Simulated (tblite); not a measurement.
**Run report: C5H7FSi, geometry relaxation**

The run: geometry relaxation of C5H7FSi, SMILES FC1([SiH3])C=CC=C1. Method and program: GFN2-xTB geometry optimisation, gas phase (tblite 0.8.0).

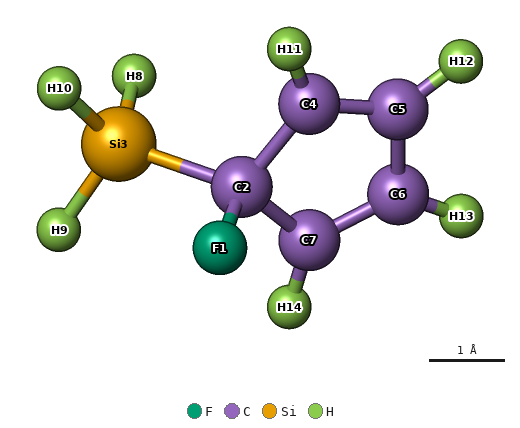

**Figure 1.** The structure as given in the input (ball-and-stick view, seen at a tilt; atoms are numbered from 1 in the order of the input).

The input
```
{"job": {"xc": "GFN2-xTB", "basis": "xTB", "kind": "relax"}, "charge": 0, "multiplicity": 1}
F      0.894300     0.873800    -1.556500
C      0.422000     0.239500    -0.450200
Si     1.928500    -0.434500     0.492800
C     -0.451600     1.189700     0.342200
C     -1.714600     0.728000     0.389100
C     -1.804300    -0.500300    -0.363600
C     -0.589100    -0.806100    -0.856000
H      1.522700    -1.147900     1.734800
H      2.702200    -1.398400    -0.338800
H      2.836800     0.663800     0.909100
H     -0.108300     2.101100     0.795900
H     -2.557900     1.208400     0.860100
H     -2.717500    -1.054800    -0.501500
H     -0.363800    -1.662800    -1.479600
```

The first line tells a small driver script what to run in tblite; the rest is the geometry in Å.

Command:
```bash
OMP_NUM_THREADS=1 python <driver script> task.json out
```

The program's output
```
step      E/eV     max force
  0    -562.69013    1.627
  1    -562.76117    0.546
  2    -562.77654    0.307
  3    -562.78329    0.274
  4    -562.79246    0.347
  5    -562.81273    0.472
  6    -562.82903    0.390
  7    -562.84203    0.252
  8    -562.84865    0.233
  9    -562.85379    0.189
 10    -562.85885    0.260
 11    -562.86465    0.279
 12    -562.87043    0.211
 13    -562.87649    0.211
 14    -562.88247    0.177
 15    -562.88776    0.178
 16    -562.89269    0.165
 17    -562.89773    0.203
 18    -562.90396    0.228
 19    -562.91180    0.220
 20    -562.92003    0.209
 21    -562.92710    0.180
 22    -562.93250    0.216
 23    -562.93727    0.228
 24    -562.94172    0.205
 25    -562.94526    0.202
 26    -562.94876    0.177
 27    -562.95306    0.187
 28    -562.95707    0.188
 29    -562.96002    0.150
 30    -562.96244    0.126
 31    -562.96470    0.124
 32    -562.96665    0.130
 33    -562.96812    0.104
 34    -562.96923    0.115
 35    -562.97021    0.087
 36    -562.97097    0.066
 37    -562.97140    0.048
 38    -562.97165    0.047
 39    -562.97188    0.038
 40    -562.97203    0.027
 41    -562.97211    0.018
 42    -562.97214    0.016
 43    -562.97218    0.015
 44    -562.97221    0.017
 45    -562.97224    0.012
 46    -562.97225    0.009
 47    -562.97226    0.010
 48    -562.97228    0.009
 49    -562.97228    0.007
 50    -562.97229    0.002
```

Trajectory as extended XYZ (Å, eV, eV/Å), 12 frames, from step=0 to step=50
```
14
Properties=species:S:1:pos:R:3:forces:R:3 step=0 energy=-562.69013
F     0.8943    0.8738   -1.5565    0.7520   0.4880  -0.9190
C     0.4220    0.2395   -0.4502   -1.5550  -0.0780   0.4730
Si    1.9285   -0.4345    0.4928    0.9220  -0.6080   0.8410
C    -0.4516    1.1897    0.3422   -0.2850  -0.1870   0.1980
C    -1.7146    0.7280    0.3891    0.3360   0.2830   0.0160
C    -1.8043   -0.5003   -0.3636    0.4400  -0.2390  -0.1000
C    -0.5891   -0.8061   -0.8560   -0.3190  -0.3000  -0.0040
H     1.5227   -1.1479    1.7348   -0.1050   0.2370  -0.4130
H     2.7022   -1.3984   -0.3388   -0.3610   0.3710   0.0880
H     2.8368    0.6638    0.9091   -0.3410  -0.1520  -0.2550
H    -0.1083    2.1011    0.7959    0.1860  -0.0400  -0.1100
H    -2.5579    1.2084    0.8601    0.1240  -0.0770   0.0200
H    -2.7175   -1.0548   -0.5015    0.0950  -0.0080   0.0220
H    -0.3638   -1.6628   -1.4796    0.1120   0.3110   0.1430
14
Properties=species:S:1:pos:R:3:forces:R:3 step=4 energy=-562.79246
F     0.9326    0.8798   -1.5714    0.1520  -0.1010   0.1620
C     0.3885    0.2413   -0.4481    0.1280  -0.0250   0.0420
Si    1.9522   -0.4543    0.5222   -0.3070   0.1160  -0.1120
C    -0.4588    1.1864    0.3506    0.2070   0.0970  -0.0840
C    -1.7143    0.7298    0.3887   -0.0860   0.0030   0.0990
C    -1.8008   -0.5078   -0.3563   -0.0730  -0.0540   0.0280
C    -0.5983   -0.8110   -0.8559    0.1750   0.0080  -0.1110
H     1.5060   -1.1410    1.7223   -0.1880  -0.0700   0.1180
H     2.6791   -1.3777   -0.3414   -0.0630   0.0050  -0.1380
H     2.8157    0.6623    0.8909   -0.0510   0.1220  -0.0740
H    -0.0895    2.0982    0.7860    0.0720  -0.0780  -0.0890
H    -2.5527    1.2028    0.8661   -0.0190  -0.0350   0.0830
H    -2.7122   -1.0583   -0.4973   -0.0210  -0.0720   0.0640
H    -0.3481   -1.6509   -1.4787    0.0740   0.0850   0.0110
14
Properties=species:S:1:pos:R:3:forces:R:3 step=9 energy=-562.85379
F     1.0538    0.8443   -1.5225    0.0020   0.0110  -0.0200
C     0.3819    0.2449   -0.4523    0.0630   0.0630  -0.1340
Si    1.8892   -0.4558    0.5423    0.0950  -0.0730   0.0760
C    -0.4469    1.1931    0.3280   -0.0650   0.0200  -0.0090
C    -1.7013    0.7196    0.4110    0.0110  -0.0850  -0.0400
C    -1.7890   -0.5226   -0.3366    0.1400   0.0750  -0.0100
C    -0.5860   -0.7955   -0.8723   -0.1370   0.0470   0.0450
H     1.4065   -1.1493    1.7360    0.0010   0.0380  -0.0410
H     2.6031   -1.3337   -0.3914   -0.1060   0.0080   0.0740
H     2.7474    0.6990    0.8307   -0.1260  -0.0660   0.0400
H    -0.0281    2.0864    0.7436   -0.0810   0.1500   0.0390
H    -2.5414    1.1765    0.9104    0.1460  -0.0740   0.0240
H    -2.6975   -1.0901   -0.4589    0.1230   0.0070   0.0860
H    -0.2926   -1.6173   -1.4902   -0.0650  -0.1200  -0.1310
14
Properties=species:S:1:pos:R:3:forces:R:3 step=13 energy=-562.87649
F     1.1064    0.8356   -1.5132    0.0630   0.0930  -0.1790
C     0.3858    0.2584   -0.4747    0.0360   0.0290  -0.0500
Si    1.8608   -0.4659    0.5586   -0.1050   0.0430  -0.0540
C    -0.4379    1.2116    0.3060    0.1670  -0.0130   0.0020
C    -1.6754    0.7055    0.4189   -0.0290   0.0990   0.0000
C    -1.7625   -0.5194   -0.3338    0.0060  -0.1550   0.0800
C    -0.5736   -0.7896   -0.8954    0.0920   0.0510  -0.0650
H     1.3605   -1.1480    1.7417   -0.0260  -0.0340   0.0690
H     2.5464   -1.3265   -0.3974    0.0330  -0.1220   0.0240
H     2.6881    0.7045    0.8255    0.0390   0.0250   0.1200
H    -0.0403    2.1157    0.7319   -0.0560  -0.0400  -0.0840
H    -2.5009    1.1442    0.9441   -0.0680   0.0120   0.1130
H    -2.6557   -1.1055   -0.4122   -0.1140  -0.1110   0.0060
H    -0.3023   -1.6212   -1.5222   -0.0370   0.1230   0.0180
14
Properties=species:S:1:pos:R:3:forces:R:3 step=18 energy=-562.90396
F     1.1540    0.8572   -1.5578   -0.1500  -0.0420   0.0950
C     0.3969    0.2915   -0.5324    0.0050   0.0430  -0.0550
Si    1.8146   -0.4683    0.5610    0.1090  -0.0160   0.0260
C    -0.4164    1.2238    0.2754   -0.2200   0.0110  -0.0590
C    -1.6466    0.6972    0.4292    0.0320  -0.1230   0.0840
C    -1.7312   -0.5404   -0.3045   -0.0220   0.0880  -0.0110
C    -0.5592   -0.7634   -0.9290   -0.1270   0.0140   0.0370
H     1.3131   -1.1493    1.7571   -0.0470   0.0750  -0.1390
H     2.5020   -1.3666   -0.3749   -0.0230   0.0440   0.1450
H     2.6410    0.7030    0.8762   -0.0240  -0.1390   0.0240
H    -0.0691    2.1469    0.6926    0.1710   0.0620  -0.0740
H    -2.4570    1.1089    1.0055    0.0550  -0.0050   0.0080
H    -2.6193   -1.1481   -0.3572    0.1060  -0.0060   0.0340
H    -0.3234   -1.5927   -1.5634    0.1350  -0.0070  -0.1150
14
Properties=species:S:1:pos:R:3:forces:R:3 step=22 energy=-562.93250
F     1.1843    0.8730   -1.5878   -0.0950   0.0440  -0.0680
C     0.3848    0.3328   -0.5970    0.0240  -0.0880   0.1490
Si    1.7576   -0.4672    0.5640   -0.1000   0.0420  -0.0310
C    -0.4209    1.2527    0.2215    0.1790   0.0170   0.1200
C    -1.6073    0.6645    0.4731   -0.0450   0.1200  -0.0800
C    -1.6972   -0.5561   -0.2740    0.0460  -0.0790  -0.0130
C    -0.5568   -0.7342   -0.9708    0.1220  -0.0780  -0.0340
H     1.2222   -1.1350    1.7445   -0.1570   0.0250  -0.0480
H     2.4447   -1.4060   -0.3203    0.0450   0.0380   0.0210
H     2.5838    0.6768    0.9403    0.0650  -0.0240  -0.0280
H    -0.0506    2.1822    0.6082    0.0080   0.0450  -0.0300
H    -2.3911    1.0619    1.0895   -0.0350  -0.0260   0.0670
H    -2.5494   -1.2088   -0.2779   -0.0460  -0.0270   0.0330
H    -0.3047   -1.5370   -1.6354   -0.0100  -0.0080  -0.0560
14
Properties=species:S:1:pos:R:3:forces:R:3 step=27 energy=-562.95306
F     1.1504    0.8995   -1.6265   -0.0240  -0.0030   0.0240
C     0.3874    0.3432   -0.6155    0.0630   0.0710  -0.1170
Si    1.7216   -0.4600    0.5630    0.1280  -0.0550   0.0710
C    -0.4006    1.2580    0.2245   -0.1390  -0.0590  -0.0770
C    -1.5882    0.6638    0.4782    0.1340  -0.1030   0.0810
C    -1.6685   -0.5724   -0.2565    0.0050   0.0490   0.0090
C    -0.5412   -0.7364   -0.9824   -0.0540   0.0570   0.0610
H     1.1174   -1.1159    1.7175   -0.1320   0.0440  -0.0540
H     2.4403   -1.4211   -0.2741    0.0070   0.0520   0.0060
H     2.5853    0.6473    0.9749   -0.0040  -0.0330  -0.0460
H    -0.0371    2.2128    0.5541   -0.0250  -0.0430   0.0570
H    -2.3574    1.0268    1.1387    0.0260  -0.0060  -0.0770
H    -2.5137   -1.2392   -0.2295    0.0390   0.0530  -0.0060
H    -0.2965   -1.5070   -1.6887   -0.0230  -0.0270   0.0670
14
Properties=species:S:1:pos:R:3:forces:R:3 step=31 energy=-562.96470
F     1.1517    0.9158   -1.6493    0.0650   0.0110  -0.0460
C     0.3941    0.3606   -0.6448   -0.0180  -0.0240   0.0460
Si    1.6978   -0.4641    0.5758   -0.0700   0.0500  -0.0890
C    -0.3911    1.2624    0.2068    0.0530   0.0460   0.0070
C    -1.5534    0.6423    0.5019   -0.0390   0.0240   0.0140
C    -1.6410   -0.5799   -0.2397    0.0410  -0.0640   0.0290
C    -0.5283   -0.7280   -0.9908    0.0110  -0.0020  -0.0580
H     1.0003   -1.0951    1.6926   -0.0260   0.0530  -0.0670
H     2.4262   -1.4200   -0.2539    0.0300  -0.0240   0.0120
H     2.5731    0.6322    0.9837    0.0160  -0.0100   0.0260
H    -0.0376    2.2231    0.5268   -0.0040  -0.0060   0.0780
H    -2.3200    0.9937    1.1663   -0.0200   0.0520   0.0390
H    -2.4745   -1.2544   -0.1871   -0.0420  -0.0430  -0.0320
H    -0.2979   -1.4891   -1.7104    0.0030  -0.0630   0.0410
14
Properties=species:S:1:pos:R:3:forces:R:3 step=36 energy=-562.97097
F     1.1462    0.9240   -1.6644   -0.0150  -0.0120   0.0210
C     0.3944    0.3655   -0.6531    0.0120   0.0150  -0.0240
Si    1.6943   -0.4562    0.5608    0.0200  -0.0140   0.0130
C    -0.3877    1.2631    0.2091   -0.0450  -0.0270  -0.0070
C    -1.5493    0.6391    0.5085    0.0190   0.0100  -0.0280
C    -1.6328   -0.5886   -0.2292   -0.0350   0.0410  -0.0380
C    -0.5267   -0.7284   -0.9934   -0.0120   0.0070   0.0280
H     0.9566   -1.0707    1.6601    0.0060   0.0230  -0.0310
H     2.4427   -1.4233   -0.2406   -0.0180  -0.0010   0.0020
H     2.5863    0.6194    0.9917   -0.0250  -0.0020   0.0030
H    -0.0385    2.2201    0.5463    0.0110  -0.0190   0.0130
H    -2.3159    0.9996    1.1714    0.0300  -0.0150   0.0080
H    -2.4725   -1.2600   -0.1906    0.0390  -0.0060   0.0170
H    -0.2977   -1.5040   -1.6989    0.0140   0.0000   0.0230
14
Properties=species:S:1:pos:R:3:forces:R:3 step=40 energy=-562.97203
F     1.1535    0.9248   -1.6671   -0.0110   0.0110  -0.0200
C     0.3935    0.3711   -0.6620    0.0050  -0.0070   0.0120
Si    1.6852   -0.4557    0.5593    0.0010   0.0050  -0.0080
C    -0.3867    1.2655    0.2031    0.0240   0.0110  -0.0040
C    -1.5435    0.6375    0.5094   -0.0200   0.0040  -0.0050
C    -1.6290   -0.5871   -0.2298    0.0020  -0.0070  -0.0010
C    -0.5245   -0.7254   -0.9968    0.0100   0.0040  -0.0130
H     0.9314   -1.0612    1.6490   -0.0070  -0.0080   0.0150
H     2.4330   -1.4263   -0.2363   -0.0050  -0.0100  -0.0070
H     2.5751    0.6171    0.9970   -0.0040   0.0110   0.0060
H    -0.0360    2.2203    0.5448    0.0080  -0.0080   0.0060
H    -2.3011    0.9913    1.1850   -0.0020   0.0000   0.0060
H    -2.4576   -1.2697   -0.1776   -0.0090  -0.0060   0.0010
H    -0.2940   -1.5026   -1.7000    0.0070  -0.0010   0.0120
14
Properties=species:S:1:pos:R:3:forces:R:3 step=45 energy=-562.97224
F     1.1482    0.9262   -1.6695   -0.0030   0.0020  -0.0020
C     0.3943    0.3702   -0.6604    0.0000   0.0000  -0.0020
Si    1.6886   -0.4556    0.5585   -0.0080  -0.0010   0.0030
C    -0.3865    1.2649    0.2044   -0.0060  -0.0040   0.0020
C    -1.5462    0.6396    0.5065    0.0120  -0.0010   0.0030
C    -1.6311   -0.5862   -0.2321    0.0030   0.0010   0.0010
C    -0.5248   -0.7256   -0.9961   -0.0010  -0.0040   0.0050
H     0.9355   -1.0620    1.6503    0.0070   0.0030  -0.0060
H     2.4338   -1.4279   -0.2387   -0.0070   0.0030   0.0030
H     2.5758    0.6198    0.9973   -0.0060  -0.0030  -0.0010
H    -0.0331    2.2172    0.5500    0.0030  -0.0010   0.0010
H    -2.3035    0.9934    1.1829    0.0000  -0.0010  -0.0060
H    -2.4604   -1.2687   -0.1808    0.0040   0.0070  -0.0010
H    -0.2913   -1.5058   -1.6946    0.0030  -0.0020  -0.0010
14
Properties=species:S:1:pos:R:3:forces:R:3 step=50 energy=-562.97229
F     1.1476    0.9276   -1.6717   -0.0010  -0.0010   0.0010
C     0.3943    0.3713   -0.6625    0.0000   0.0010  -0.0010
Si    1.6855   -0.4552    0.5585    0.0010   0.0010  -0.0010
C    -0.3855    1.2653    0.2037    0.0020   0.0000   0.0010
C    -1.5439    0.6387    0.5077   -0.0020  -0.0010  -0.0010
C    -1.6290   -0.5866   -0.2312    0.0000  -0.0010   0.0000
C    -0.5237   -0.7256   -0.9967    0.0020   0.0010   0.0000
H     0.9322   -1.0612    1.6495   -0.0010  -0.0010   0.0010
H     2.4301   -1.4285   -0.2376    0.0000   0.0000   0.0000
H     2.5724    0.6196    0.9986    0.0000   0.0010   0.0000
H    -0.0316    2.2173    0.5496    0.0000   0.0000  -0.0010
H    -2.3013    0.9917    1.1842    0.0000   0.0010   0.0000
H    -2.4580   -1.2690   -0.1788   -0.0010  -0.0010  -0.0010
H    -0.2898   -1.5057   -1.6953   -0.0010   0.0010   0.0010
```

Summary

| quantity | value |
| --- | --- |
| outcome | converged |
| total energy | −562.9723 eV |
| hardware | 1 CPU thread, shared host |
| peak memory | 0.18 GiB |

The GFN2-xTB geometry optimisation behind this (14 atoms in its input) took 0.4 s on one thread of Arm Neoverse V1. The machine was shared with other jobs, which can slow a run.
